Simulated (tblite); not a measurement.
## Geometry relaxation of C2H3F2S

The run: geometry relaxation of C2H3F2S, multiplicity 2. Method and program: GFN2-xTB geometry optimisation, gas phase (tblite 0.8.0).

It belongs to a series of runs on one base structure; here: H removed from sp3 C.

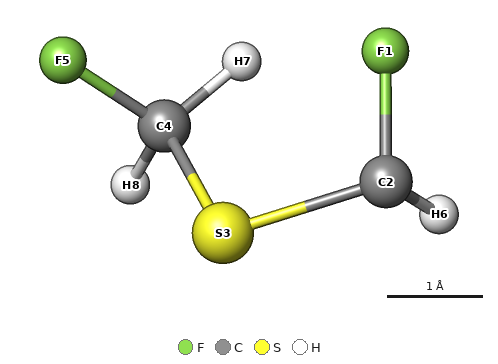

**Figure 1.** The starting structure (ball-and-stick view, seen at a tilt; atoms are numbered from 1 in the order of the input). Bond lengths as drawn: C–F 1.38 Å, C–H 1.10 to 1.12 Å and C–S 1.82 to 1.84 Å.

Input
```
{"job": {"kind": "relax", "xc": "GFN2-xTB", "basis": "xTB"}, "charge": 0, "multiplicity": 2}
F      1.305600     1.310200    -0.459100
C      1.727000     0.304000     0.382700
S      0.231100    -0.310800     1.223600
C     -1.077000    -0.244200    -0.066700
F     -2.043300     0.629600     0.399200
H      2.017300    -0.524300    -0.312800
H     -0.631900     0.108000    -1.012700
H     -1.519700    -1.263100    -0.178800
```

The first line tells a small driver script what to run in tblite; the rest is the geometry in Å.

Run on 1 CPU thread, shared host.

Launch command:
```bash
OMP_NUM_THREADS=1 python <driver script> task.json out
```

Log
```
step      E/eV     max force
  0    -500.82461    2.795
  1    -500.98693    1.965
  2    -501.16569    0.968
  3    -501.21679    0.784
  4    -501.26061    0.542
  5    -501.27744    0.425
  6    -501.29488    0.459
  7    -501.31423    0.565
  8    -501.33135    0.470
  9    -501.34369    0.333
 10    -501.35458    0.362
 11    -501.36966    0.500
 12    -501.39121    0.654
 13    -501.40767    0.528
 14    -501.37643    1.491
 15    -501.42784    0.399
 16    -501.43744    0.375
 17    -501.48071    0.986
 18    -501.49702    0.429
 19    -501.50953    0.236
 20    -501.51692    0.377
 21    -501.51985    0.212
 22    -501.52354    0.161
 23    -501.52850    0.118
 24    -501.52972    0.113
 25    -501.53063    0.109
 26    -501.53166    0.095
 27    -501.53261    0.098
 28    -501.53404    0.148
 29    -501.53618    0.169
 30    -501.53899    0.186
 31    -501.54157    0.209
 32    -501.54379    0.160
 33    -501.54546    0.082
 34    -501.54616    0.070
 35    -501.54645    0.061
 36    -501.54663    0.073
 37    -501.54677    0.031
 38    -501.54685    0.019
 39    -501.54688    0.016
 40    -501.54691    0.016
 41    -501.54695    0.022
 42    -501.54700    0.024
 43    -501.54706    0.022
 44    -501.54712    0.023
 45    -501.54717    0.027
 46    -501.54726    0.033
 47    -501.54741    0.040
 48    -501.54770    0.055
 49    -501.54810    0.062
 50    -501.54854    0.092
 51    -501.54918    0.117
 52    -501.55012    0.121
 53    -501.55120    0.103
 54    -501.55230    0.096
 55    -501.55301    0.124
 56    -501.55303    0.095
 57    -501.55397    0.062
 58    -501.55416    0.046
 59    -501.55429    0.017
 60    -501.55432    0.011
 61    -501.55434    0.009
```

Trajectory as extended XYZ (Å, eV, eV/Å), 13 of the 62 frames kept, from step=0 to step=61
```
8
Properties=species:S:1:pos:R:3:forces:R:3 step=0 energy=-500.82461
F     1.3056    1.3102   -0.4591    0.5960  -0.2000   0.5320
C     1.7270    0.3040    0.3827   -2.1540  -0.7480  -1.6160
S     0.2311   -0.3108    1.2236    0.9710  -0.1830   0.0590
C    -1.0770   -0.2442   -0.0667   -0.3920   0.3690   0.3270
F    -2.0433    0.6296    0.3992    0.4980  -0.6860  -0.7930
H     2.0173   -0.5243   -0.3128    0.6890   0.6400   0.9270
H    -0.6319    0.1080   -1.0127   -0.4250   0.0900   0.3300
H    -1.5197   -1.2631   -0.1788    0.2170   0.7180   0.2340
8
Properties=species:S:1:pos:R:3:forces:R:3 step=5 energy=-501.27744
F     1.3468    1.3534   -0.4512   -0.0200  -0.2480   0.0990
C     1.5388    0.2204    0.2559    0.3010  -0.0070  -0.1660
S     0.2678   -0.3576    1.2381   -0.1150   0.0350  -0.2860
C    -1.0744   -0.2286   -0.0322   -0.4160   0.0830  -0.0250
F    -2.0582    0.6177    0.3402   -0.0520   0.0420   0.0560
H     2.1611   -0.5012   -0.2478    0.3070   0.2020   0.1260
H    -0.6666    0.1286   -0.9825    0.0730   0.0130   0.1350
H    -1.5063   -1.2232   -0.1451   -0.0770  -0.1180   0.0610
8
Properties=species:S:1:pos:R:3:forces:R:3 step=10 energy=-501.35458
F     1.3648    1.3320   -0.4519    0.1170   0.0450  -0.1570
C     1.5270    0.1571    0.1776    0.1120   0.0810  -0.0870
S     0.2676   -0.3830    1.1659    0.0090  -0.1650   0.2280
C    -1.1534   -0.2184   -0.0312    0.1960  -0.0340   0.0670
F    -2.1172    0.6423    0.3435    0.0370  -0.1060   0.1140
H     2.3527   -0.4336   -0.1732    0.0260   0.0770   0.2090
H    -0.6830    0.1445   -0.9414   -0.2340   0.0020  -0.2760
H    -1.5495   -1.2315   -0.1138   -0.2620   0.0990  -0.0980
8
Properties=species:S:1:pos:R:3:forces:R:3 step=15 energy=-501.42784
F     1.4169    1.3083   -0.4985    0.0050   0.0520  -0.0330
C     1.5416    0.1132    0.1041   -0.0650   0.0070  -0.1830
S     0.3048   -0.4312    1.1278   -0.2440   0.0480  -0.2480
C    -1.1804   -0.2254   -0.0296    0.0020  -0.0170  -0.0250
F    -2.1395    0.6269    0.3927    0.3020   0.1150   0.2340
H     2.5107   -0.3333   -0.0259   -0.1200  -0.0140   0.2800
H    -0.7788    0.1495   -0.9742   -0.0640  -0.0590   0.0120
H    -1.6662   -1.1985   -0.1209    0.1850  -0.1310  -0.0370
8
Properties=species:S:1:pos:R:3:forces:R:3 step=20 energy=-501.51692
F     1.4698    1.2979   -0.5664   -0.0580  -0.0530   0.0000
C     1.5467    0.0784   -0.0010    0.3470  -0.0600  -0.1070
S     0.2985   -0.4673    1.0179   -0.0770  -0.1950   0.0470
C    -1.2034   -0.2425   -0.0506    0.0490   0.0710   0.0560
F    -2.0449    0.6419    0.5312   -0.0220  -0.0070  -0.1040
H     2.5650   -0.2348    0.2155   -0.3480   0.1460  -0.0010
H    -0.8998    0.1357   -1.0268    0.0660   0.1150  -0.0130
H    -1.7227   -1.2000   -0.1444    0.0450  -0.0170   0.1230
8
Properties=species:S:1:pos:R:3:forces:R:3 step=25 energy=-501.53063
F     1.4572    1.2895   -0.5697   -0.1010  -0.0250  -0.0320
C     1.5445    0.0582   -0.0341    0.0210  -0.0190   0.0710
S     0.3014   -0.5035    1.0019    0.0180  -0.0030  -0.0380
C    -1.1979   -0.2342   -0.0482    0.0200   0.0050   0.0090
F    -2.0465    0.6510    0.5217    0.0510  -0.0030  -0.0020
H     2.5512   -0.2088    0.2445   -0.0130   0.0190  -0.0030
H    -0.8907    0.1558   -1.0219    0.0180  -0.0330   0.0400
H    -1.7100   -1.1985   -0.1188   -0.0140   0.0580  -0.0460
8
Properties=species:S:1:pos:R:3:forces:R:3 step=30 energy=-501.53899
F     1.3861    1.2501   -0.6116    0.0610  -0.0620   0.0140
C     1.5586    0.0441   -0.0353   -0.1820   0.0330  -0.0200
S     0.3118   -0.5603    0.9731   -0.0520  -0.0690   0.1040
C    -1.1849   -0.2310   -0.0484   -0.0140  -0.0440  -0.0180
F    -2.0009    0.6670    0.5461    0.0400   0.0830   0.0290
H     2.5581   -0.1493    0.3099    0.1050   0.0860  -0.0510
H    -0.8838    0.1567   -1.0207    0.0710   0.0720  -0.0550
H    -1.7361   -1.1678   -0.1377   -0.0290  -0.0980  -0.0020
8
Properties=species:S:1:pos:R:3:forces:R:3 step=36 energy=-501.54663
F     1.3299    1.2167   -0.6299    0.0000   0.0010   0.0200
C     1.5414    0.0332   -0.0221    0.0700   0.0000  -0.0220
S     0.3061   -0.6038    0.9827   -0.0050  -0.0030   0.0190
C    -1.1718   -0.2336   -0.0499   -0.0240   0.0080   0.0040
F    -1.9599    0.6893    0.5489    0.0150  -0.0040   0.0020
H     2.5585   -0.1010    0.3113   -0.0590   0.0140  -0.0120
H    -0.8467    0.1646   -1.0127    0.0190  -0.0150  -0.0090
H    -1.7484   -1.1559   -0.1529   -0.0160  -0.0010  -0.0010
8
Properties=species:S:1:pos:R:3:forces:R:3 step=41 energy=-501.54695
F     1.3253    1.2146   -0.6301   -0.0030   0.0060   0.0070
C     1.5425    0.0303   -0.0263   -0.0200   0.0070   0.0050
S     0.3068   -0.6102    0.9802    0.0080   0.0000  -0.0170
C    -1.1720   -0.2341   -0.0502    0.0100  -0.0090  -0.0020
F    -1.9525    0.6925    0.5518    0.0030   0.0020  -0.0090
H     2.5558   -0.0918    0.3170    0.0120  -0.0070   0.0020
H    -0.8428    0.1618   -1.0132   -0.0050  -0.0130   0.0070
H    -1.7540   -1.1536   -0.1538   -0.0040   0.0150   0.0060
8
Properties=species:S:1:pos:R:3:forces:R:3 step=46 energy=-501.54726
F     1.3205    1.2238   -0.6201   -0.0020   0.0080   0.0080
C     1.5384    0.0344   -0.0272    0.0220  -0.0050   0.0100
S     0.3086   -0.6152    0.9787   -0.0130  -0.0140   0.0090
C    -1.1699   -0.2371   -0.0485   -0.0090   0.0070  -0.0120
F    -1.9453    0.6994    0.5449    0.0110   0.0070   0.0010
H     2.5532   -0.0942    0.3110    0.0020   0.0060  -0.0090
H    -0.8356    0.1485   -1.0128   -0.0070   0.0120  -0.0300
H    -1.7607   -1.1501   -0.1506   -0.0040  -0.0210   0.0230
8
Properties=species:S:1:pos:R:3:forces:R:3 step=51 energy=-501.54918
F     1.2993    1.2708   -0.5562    0.0230  -0.0380   0.0280
C     1.5348    0.0546   -0.0268    0.0120  -0.0080   0.0280
S     0.3144   -0.6626    0.9456    0.0070  -0.0240  -0.0200
C    -1.1688   -0.2534   -0.0621    0.0010   0.0150   0.0420
F    -1.8798    0.7422    0.5172   -0.0010   0.0310  -0.0340
H     2.5515   -0.0854    0.3034   -0.0170   0.0420  -0.0290
H    -0.8327    0.0830   -1.0473   -0.0950  -0.0570   0.0390
H    -1.8095   -1.1399   -0.0986    0.0690   0.0380  -0.0540
8
Properties=species:S:1:pos:R:3:forces:R:3 step=56 energy=-501.55303
F     1.2767    1.3174   -0.4637   -0.0350   0.0710  -0.0170
C     1.5369    0.0766   -0.0195    0.0320  -0.0220  -0.0370
S     0.3278   -0.7398    0.8833   -0.0400  -0.0120   0.0570
C    -1.1665   -0.2664   -0.0699   -0.0140  -0.0230  -0.0370
F    -1.7872    0.8061    0.4722    0.0120   0.0120   0.0340
H     2.5552   -0.0543    0.3032    0.0390  -0.0190   0.0160
H    -0.8788   -0.0184   -1.0917    0.0610   0.0380  -0.0620
H    -1.8550   -1.1118   -0.0384   -0.0550  -0.0440   0.0460
8
Properties=species:S:1:pos:R:3:forces:R:3 step=61 energy=-501.55434
F     1.2571    1.3359   -0.4295   -0.0060  -0.0020   0.0070
C     1.5338    0.0852   -0.0196    0.0030  -0.0030  -0.0070
S     0.3310   -0.7680    0.8628    0.0010   0.0040   0.0070
C    -1.1651   -0.2754   -0.0784    0.0050   0.0000  -0.0010
F    -1.7419    0.8260    0.4560   -0.0010   0.0060   0.0010
H     2.5535   -0.0430    0.3039    0.0030  -0.0010   0.0000
H    -0.8800   -0.0523   -1.1090   -0.0040   0.0000  -0.0020
H    -1.8793   -1.0991   -0.0108   -0.0010  -0.0050  -0.0030
```

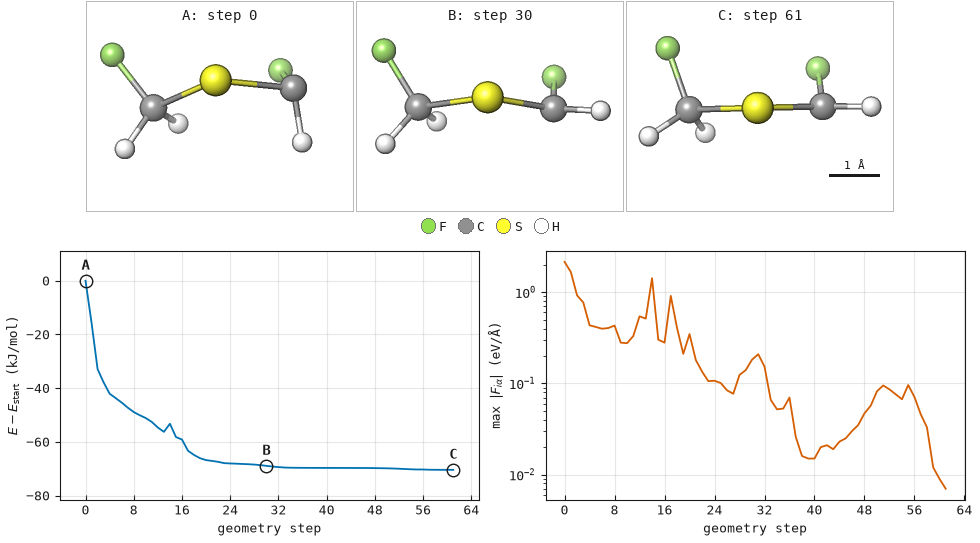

**Figure 2.** Frames of the relaxation (ball-and-stick view, seen at a tilt) above the curves, on which the letters mark them (steps are counted from 0).

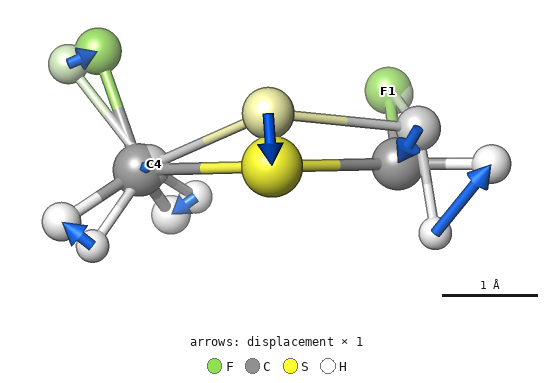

**Figure 3.** Start (faint) and end (solid) with the displacements as blue arrows, at true length (ball-and-stick view, seen at a tilt). The two geometries are laid on each other by the best rigid fit. H6 moves most after the best rigid fit: 0.98 Å. Largest moves by element: H 0.98 Å, S 0.56 Å, C 0.48 Å, F 0.35 Å. Among the contacts that change: C2–S3 1.823 → 1.719 Å, C2–H6 1.120 → 1.077 Å, F1–C2 1.378 → 1.345 Å, C4–F5 1.384 → 1.353 Å. Among the angles that change: S3–C2–H6 104.5° → 116.7°, F1–C2–S3 106.1° → 118.3°, F1–C2–H6 103.9° → 113.4°. After 61 geometry steps the energy has fallen by 70.4 kJ/mol. Largest force component: 2.2 eV/Å at the start, 0.007 eV/Å at the end. (Atoms are counted from 1 in the order of the input.)

Summary

```tsv
quantity	value
outcome	converged
total energy	−501.5543 eV
wall time	0.61 s
peak memory	0.18 GiB
```

Hardware used: one thread of AMD EPYC. The machine was shared with other jobs.
